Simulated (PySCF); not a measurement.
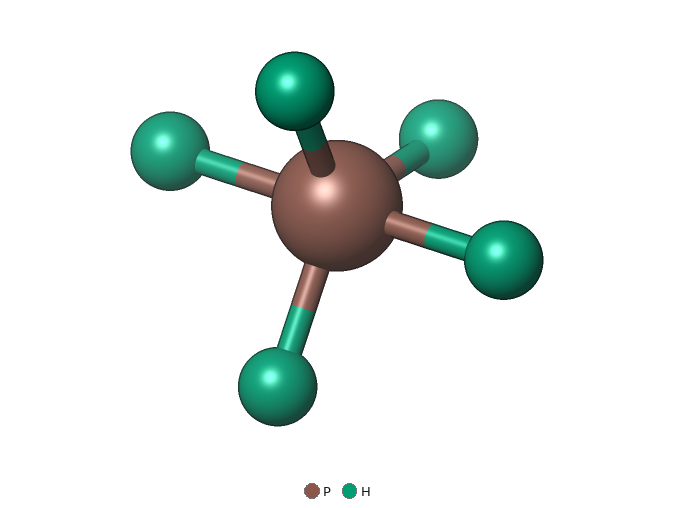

Computed geometry: BP86/def2-TZVP optimisation.

Draw it as a skeletal formula.

SMILES: [PH5]

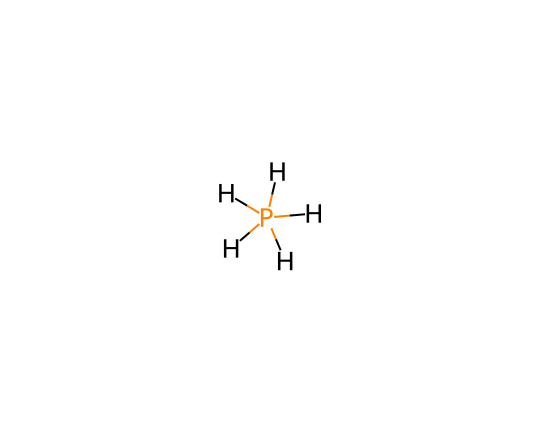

Timing: the run behind this (6 atoms in its input) took 26 s of wall time on 2 threads of Arm Neoverse N1. The host was shared with other jobs.
